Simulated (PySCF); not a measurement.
## Electronic structure of C₃H₁₄OSi₃ (SMILES CCOC([SiH3])([SiH3])[SiH3]) in real space

```xyz
21

C     2.9320   -0.4631   -0.4702
C     1.5162   -0.7644   -0.0477
O     0.7289    0.3703   -0.3061
C    -0.6570    0.2906    0.0389
Si   -1.3077    1.9907   -0.5294
Si   -0.9591    0.1319    1.9213
Si   -1.6000   -1.0635   -0.9308
H     3.5859   -1.3272   -0.2805
H     3.3229    0.4009    0.0870
H     2.9683   -0.2239   -1.5430
H     1.4784   -1.0284    1.0287
H     1.1264   -1.6435   -0.6012
H    -1.0908    2.1350   -1.9997
H    -0.5663    3.0679    0.1908
H    -2.7672    2.1099   -0.2313
H    -0.6423   -1.2327    2.4468
H    -2.4061    0.3991    2.1838
H    -0.1195    1.1313    2.6489
H    -1.2176   -0.9991   -2.3741
H    -1.3178   -2.4416   -0.4206
H    -3.0659   -0.8117   -0.7837
```

Geometry: PBE0-D3(BJ)/def2-SVP.

The calculation used PySCF 2.14.0, PBE0/pcSseg-1, SCF density, gas phase, non-relativistic.

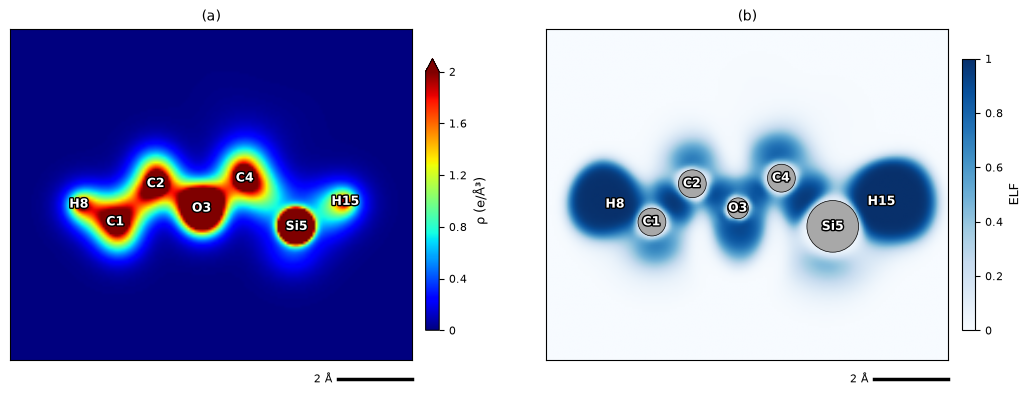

Figure 1. (a) electron density; (b) ELF on the plane of atoms O3, C4 and Si5. Grey discs cover the atomic cores in the ELF map.

> Read the bonding off the picture.

- Atoms in the plane: C, O, Si and H.
- C–O (1.41 Å): ρ is about 2.1 e/Å³ halfway, with its minimum of 1.8 e/Å³ about 0.5 Å from C; the ELF peaks at about 0.90 between the atoms, as expected for a polar covalent bond.
- C–C (1.51 Å): ρ is about 1.7 e/Å³ halfway; the ELF peaks at about 0.95 between the atoms; localised, covalent bonding.
- C–Si (1.91 Å): the density is about 0.9 e/Å³ at the midpoint; the ELF peaks at about 0.95 between the atoms, as expected for localised, covalent bonding.
- C–H (1.10 Å): ρ is about 1.9 e/Å³ halfway; the ELF climbs to about 1 towards the hydrogen, as it does in any bond to H; a covalent bond by its length.
- Si–H (1.49 Å): ρ at the midpoint is about 0.78 e/Å³; the ELF climbs to about 1 towards the hydrogen.
- The ELF also peaks beside O3, away from the bonds: lone-pair regions.

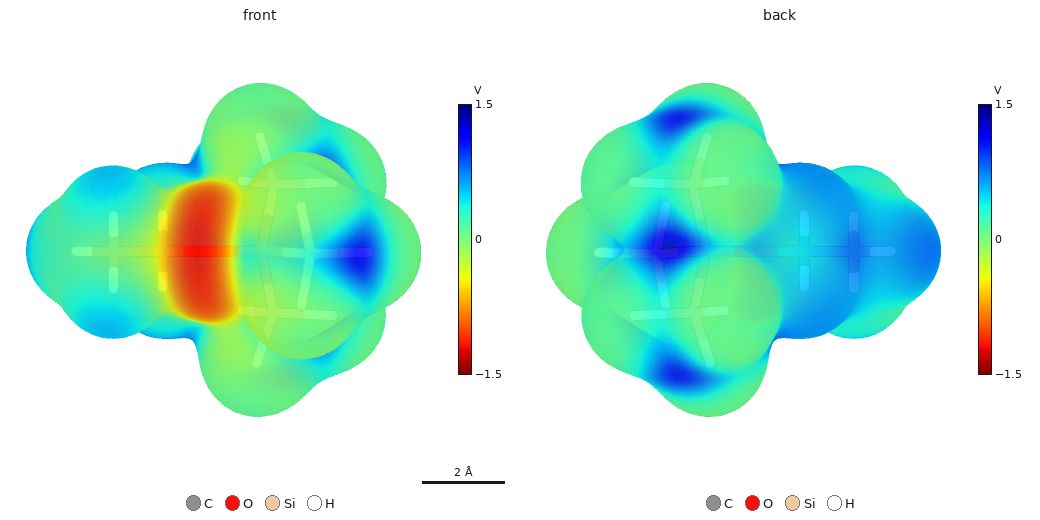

Figure 2. The molecular electrostatic potential painted on the density surface at 0.002 e/bohr³, seen from the front and from behind; red is negative and blue positive.

> Which sites attract a positive test charge, and which a negative one?

A positive charge is drawn to the negative regions and a negative charge to the positive ones. The most negative region (about −1.2 V, or −28 kcal/mol for a unit charge) lies over O3, the most positive (about +1.1 V, or +25 kcal/mol for a unit charge) over Si5, Si6 and Si7. O3 is a likely acceptor of a hydrogen bond.

> How polar is the molecule by this calculation?

Its dipole moment is 1.11 D.

The PBE0/pcSseg-1 NMR shielding run behind this (21 atoms in its input) took 92 s on one thread of Arm Neoverse N1, with a peak memory of 1 GiB. The host was shared with other jobs.
